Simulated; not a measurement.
## Single-point calculation, with input and output: AlN

The run: single-point calculation of AlN (F-43m, 2 atoms in the cell). Method and program: DFT, PBEsol, plane waves, PAW, no spin polarisation.

The structure was built on a prototype by a generator. The geometry comes from this level: r2SCAN. It belongs to a series of runs on one base structure; here: scf.convergence.dr2_threshold = 1e-12.

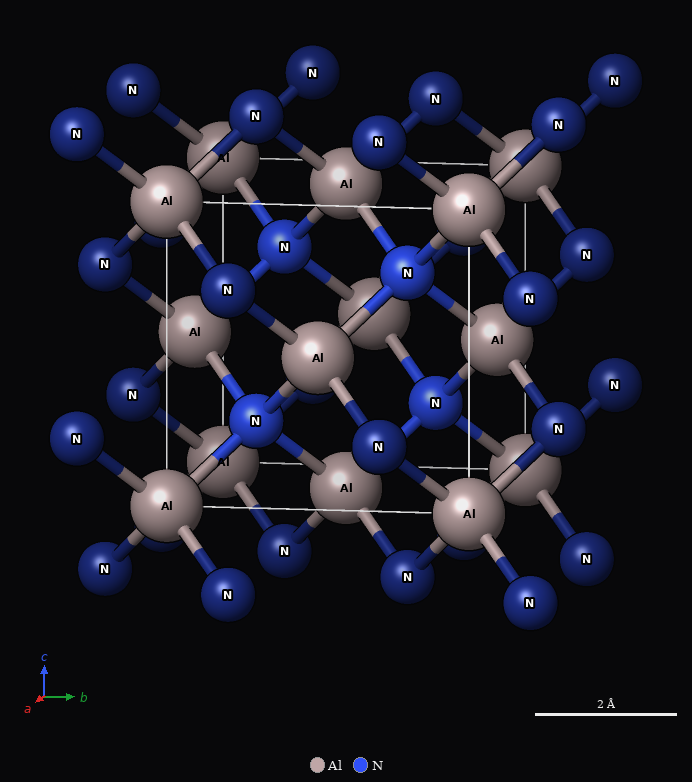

Fig. 1: The input geometry (ball-and-stick view of the cell 4 times as large as that of the calculation, set on its symmetry axes, seen slightly off an axis; neighbours outside the cell are drawn fainter). An atom can appear more than once, as a periodic image. Near neighbours in the periodic cell (some may lie outside the picture): Al has 4 N at 1.89 Å; N has 4 Al at 1.89 Å.

Input file
```yaml
crystal:
  lattice:
    - [0.0, 2.1848764208, 2.1848764208]
    - [2.1848764208, 0.0, 2.1848764208]
    - [2.1848764208, 2.1848764208, 0.0]
  atoms:
    - { symbol: Al, position: [0.0, 0.0, 0.0] }
    - { symbol: "N", position: [0.25, 0.25, 0.25] }
kpoints:
  mp_grid: { grid: [8, 8, 8] }
hamiltonian:
  xc: pbesol
scf:
  occupations: { method: fixed }
  n_extra_bands: 4
  convergence: { dr2_threshold: 1.0e-12 }
  max_iter: 79
output:
  forces: true
  stress: true
  eigenvalues: true
```

Machine: 4 threads of Arm Neoverse V2, 24 GiB of memory available, shared host.

Run as:
```bash
dft run input.yaml --threads 4 --pin off --max-ram 3686MiB --backend cpu --events-out ev --progress --plain --runs-dir out
```

The program's output
```
scf.n_extra_bands = 4 over 4 filled bands (N_el = 8.0): the run solves 8 bands
Engine: dft, aarch64-unknown-linux-gnu
Pseudopotentials: kind: paw
Pseudopotential: Al, paw, valence charge 3, recommended cutoff 420 eV (normal), Al.paw
Pseudopotential: N, paw, valence charge 5, recommended cutoff 420 eV (normal), N.paw
Functional definition: PBEsol
  exchange = pbesol_x
  correlation = pbesol_c
Crystal: 2 atoms, lattice volume = 20.860 Å³
Basis set: ecut = 420 eV, 411 PW (Γ), exchange–correlation on 48×48×48 points (8 copies of the dense FFT grid, shifted against one another)
Bands: 8, of which v1, the nominal top of the filled ones, is band 4 counted from 1 (3 counted from 0)
Symmetry: 24 space group operations
Space group: F-43m (ITA 216), of the structure as read, at distance tolerance 2.8e-5 Å
k-points: 29 of 512 (time reversal used)
Non-local potential: Al, projectors of the file, l = 0: 2, l = 1: 2, l = 2: 1
Non-local potential: N, projectors of the file, l = 0: 2, l = 1: 2, l = 2: 1
PAW form: soft (Blöchl's): semilocal exchange-correlation on the pseudo side does not see the compensation charge
PAW frozen core: Al, regenerated for the run's functional, and the local potential with it (the file was generated under x = pbe(κ = 0.804, μ = 0.2195149727645171), c = pbe(β = 0.06672455060314922))
PAW frozen core: N, regenerated for the run's functional, and the local potential with it (the file was generated under x = pbe(κ = 0.804, μ = 0.2195149727645171), c = pbe(β = 0.06672455060314922))
PAW one-centre angular grid: Al, 110 points (default); XC on 64 Gauss nodes
PAW one-centre angular grid: N, 110 points (default); XC on 64 Gauss nodes
Initial density: superposition of atomic densities (neutral atoms: chi_scale 0, normalization atom), corrected by the library's trained network
Initial wavefunctions: pseudopotential atomic-orbital guess
Functional: x = pbesol(κ = 0.804, μ = 0.12345679012345678), c = pbesol(β = 0.046)
SCF iter   1: F=—  HF=-905.919518 eV  |F-HF|=—  |Δ(HF+E_count)|=         —  Δρ=9.92e-3  dr2=2.19e-2  ethr=1.77e-3  ⟨swp⟩=4.7  Hψ=1540  notcnv=0  defer=9
preconditioner: auto → none  [insulator: Δε(μ)=3.049 eV  Ē_g=15.227 eV  n_scr=0 (ndim 8)  ℏωp=23.0 eV  f_vac=0.000  ε∞_Penn≈3.3]
SCF iter   2: F=—  HF=-905.914100 eV  |F-HF|=—  |Δ(HF+E_count)|=   5.42e-3  Δρ=4.23e-3  dr2=2.90e-3  ethr=2.74e-4  ⟨swp⟩=2.7  Hψ=580  notcnv=0  defer=55
SCF iter   3: F=—  HF=-905.913203 eV  |F-HF|=—  |Δ(HF+E_count)|=   8.97e-4  Δρ=6.17e-4  dr2=4.28e-5  ethr=3.62e-5  ⟨swp⟩=2.5  Hψ=380  notcnv=0  defer=52
SCF iter   4: F=—  HF=-905.913234 eV  |F-HF|=—  |Δ(HF+E_count)|=   3.02e-5  Δρ=5.20e-5  dr2=1.86e-7  ethr=5.34e-7  ⟨swp⟩=2.0  Hψ=309  notcnv=0  defer=2
SCF iter   5: F=—  HF=-905.913234 eV  |F-HF|=—  |Δ(HF+E_count)|=   6.80e-7  Δρ=5.10e-6  dr2=2.02e-9  ethr=2.33e-9  ⟨swp⟩=2.5  Hψ=346  notcnv=0
SCF iter   6: F=—  HF=-905.913234 eV  |F-HF|=—  |Δ(HF+E_count)|=   1.41e-9  Δρ=4.36e-7  dr2=1.46e-11  ethr=2.53e-11  ⟨swp⟩=2.1  Hψ=351  notcnv=0
SCF iter   7: F=-905.913234 eV  HF=-905.913234 eV  |F-HF|=1.14e-13  |Δ(HF+E_count)|=  1.80e-11  Δρ=2.35e-8  dr2=4.50e-14  ethr=1.00e-12  ⟨swp⟩=5.6  Hψ=1140  notcnv=0
SCF 1 converged in 7 iterations: F = -905.913234 eV  dr2 = 4.50e-14
  greatest PAW one-centre occupation: 0.786 electrons in one spin orbital (limit 2), on the N atom at site 1 (counted from 0), in its partial waves of l = 0
```

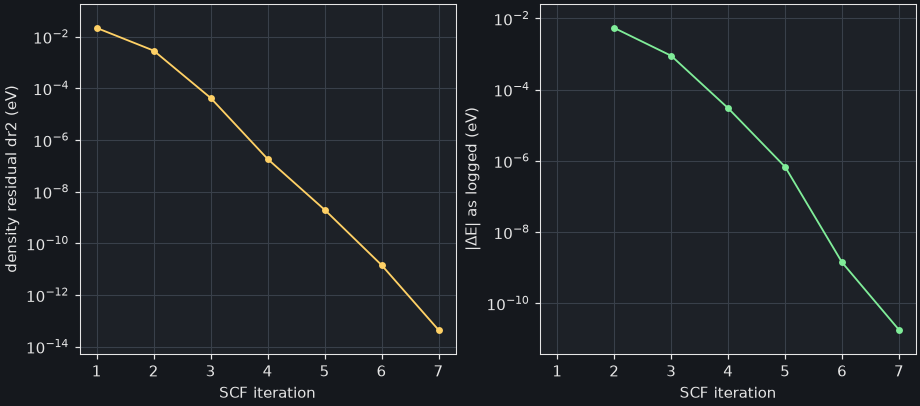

Fig. 2: Convergence of the self-consistent field: density residual dr2 and size of the energy change against the SCF iteration. The residual falls at every step.

```
SCF converged after 7 iterations
Free energy (F): -905.913234 eV
Harris-Foulkes:  -905.913234 eV  (|F-HF|=1.14e-13)
Internal energy: -905.913234 eV  (E = F + TS)
E sigma→0 (E₀):  -905.913234 eV
Fermi energy:    6.859956 eV
--- Per-component energies (eV) ---
  E_band       = 14.455761
  E_kinetic    = 158.777710
  E_local      = -221.780039  (includes V_loc(G=0)·N_el)
  E_nonlocal   = 55.735670
  E_hartree    = 76.247510
  E_xc         = -100.678931
  E_vxc        = -107.443223  (∫ρ·V_xc dr)
  E_paw        = -577.778782  (= ΣΔE_a)
  E_vpaw       = -23.329473  (= ΣTr[D̂ρ^β])
  E_aug_tail   = 0.000094  (compensation charges beyond the density's cutoff)
  E_ewald      = -296.483704
  E_core_change = 0.047238  (= ΣΔE_core)
  E_smearing   = -0.000000  (= −TS)
  E_closure    = 0.000000  (closes the sum)
  Σ components = -905.913234   (vs F -905.913234, Δ=0.00e0)
--- Forces (eV/Å), atoms counted from 1 ---
  atom   1  Al     0.00000000    -0.00000000     0.00000000
  atom   2  N     -0.00000000     0.00000000     0.00000000
  max |Σ_I F_I| component: 2.41e-16 eV/Å
--- Stress (GPa, compression-positive) ---
        1.094607      -0.000000      -0.000000
        0.000000       1.094607       0.000000
       -0.000000       0.000000       1.094607
  P = ⅓ Tr σ = 1.0946 GPa (10.946 kbar)
--- Band table (eV; the first three rows and the last of 29) ---
  k-point 0: bands = ["-8.0825", "6.8600", "6.8600", "6.8600", "10.9662", "19.3162", "19.3162", "19.3162"]
  k-point 1: bands = ["-7.8533", "5.6678", "6.7810", "6.7810", "11.9145", "18.7412", "19.4870", "19.4870"]
  k-point 2: bands = ["-7.2233", "3.5749", "6.6034", "6.6034", "13.2258", "17.7240", "19.0682", "19.0682"]
  k-point 28: bands = ["-5.3038", "3.0609", "3.3816", "4.1314", "12.8016", "18.1171", "18.7192", "18.9631"]
```

Results in brief

| quantity | value |
| --- | --- |
| outcome | converged |
| space group (tolerance 0.01 Å) | F-43m (216) |
| electrons treated | 8 |
| free energy | −905.9132 eV |
| Fermi energy | 6.860 eV |
| gap on the k-point mesh | 3.20 eV |
| pressure | 1.09 GPa |
| largest force (length of the vector) | under 0.001 eV/Å |
| peak memory | 0.25 GiB |

Remarks

Settings chosen away from the usual ones: scf.convergence.dr2_threshold = 1e-12.

Cost: the run behind this (2 atoms in its input) took 0.32 s of wall time on 4 threads of Arm Neoverse V2. The machine was shared, so the time is rough. The program was a development build.
